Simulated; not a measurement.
```xyz
6
charge 0, multiplicity 1
N     1.2827   -2.4492    1.3564
Si    0.6325   -1.2075    0.6688
Si   -0.3440    0.6569   -0.3638
H    -1.5531    0.1749   -1.0699
H     0.6612    1.2060   -1.3023
H    -0.6792    1.6189    0.7109
```

Work out the structure from the coordinates.

The molecule is H3NSi2. This geometry has C3v symmetry. Coordination: 1 Si linear; 1 Si tetrahedral.

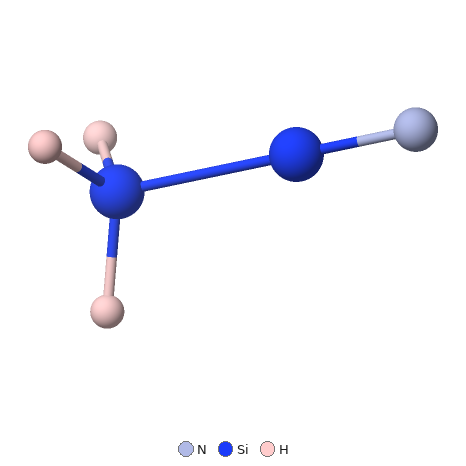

Figure made from data computed with an electronic-structure code.

The CCSD(T)/def2-TZVPP run behind this (6 atoms in its input) needed 20 s of wall time on 2 threads of Arm Neoverse V1. The host was shared, and the program was a development build.
